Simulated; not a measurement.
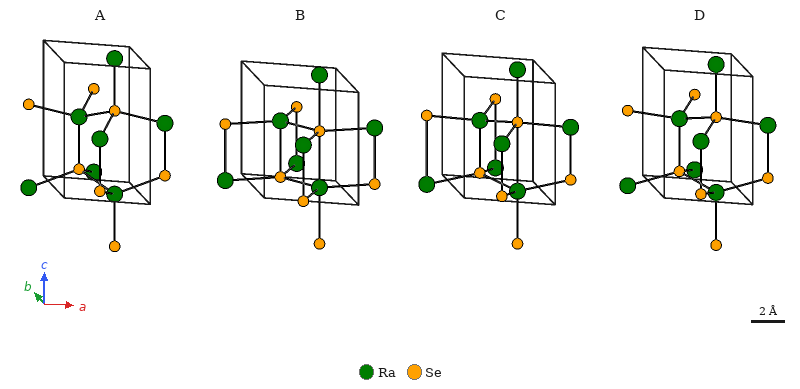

4 geometries from one relaxation of solid RaSe (built on the wurtzite type) (coarse preliminary run), in shuffled order. A ball-and-stick model of the cell of the calculation, seen slightly off an axis.

Case: volume 54.586 Å^3/atom.

The calculation used an electronic-structure code, DFT PBE, scalar-relativistic, plane waves, PAW. Settings: plane-wave cutoff 600 eV; k-point mesh 4 × 4 × 2; occupations gaussian; smearing width 0.05 eV; no spin polarisation; cell relaxed at fixed volume; force threshold 0.04 eV/Å; at most 40 steps.

Q: Order the frames from highest to lowest energy.

A: A, D, C, B. They are steps 0, 2, 3, 6, at +0.185 eV per cell of the calculation, +0.150 eV per cell of the calculation, +0.113 eV per cell of the calculation relative to the last. The energy falls by 0.185 eV per cell of the calculation in 5 accepted moves (6 points after the start). The largest force component goes from 0.046 to 0.0086 eV/Å. The pressure goes from −0.55 to −2.12 GPa. At 1 point the geometry stayed and the basis and grid were re-selected for the new cell (energy shift of 0.1 meV per cell of the calculation at most each time). The largest moves relative to the cell, 0.40 Å, are those of Ra and Se atoms. Largest moves by element: Ra 0.40 Å, Se 0.40 Å. The drawn cell changes at constant volume: a = b 5.443 → 5.970 Å (+9.7 %), c 8.509 → 7.073 Å (−16.9 %). Among the contacts that change: Ra–Se 5.227 → 3.547 Å, Ra–Se 3.282 → 3.526 Å, Ra–Se 3.290 → 3.447 Å. New bonds form: Ra–Se (5.23 → 3.55 Å). Bond angles that change, for instance: Ra–Se–Ra 107.2° → 90.2°, Se–Ra–Se 107.2° → 90.2°, Se–Ra–Se 111.7° → 120.0°. The space group stays P6_3mc (No. 186).

A run of the PBE fixed-volume relaxation behind this (4 atoms in its input) took 50 s of wall time on 2 threads of Arm Neoverse V2, with a peak memory of 0.87 GiB. Command: `dft run input.yaml --threads 2 --pin off --max-ram 3072MiB --backend cpu --events-out ev --progress --plain --runs-dir out`. The host was shared with other jobs. The program was a development build.
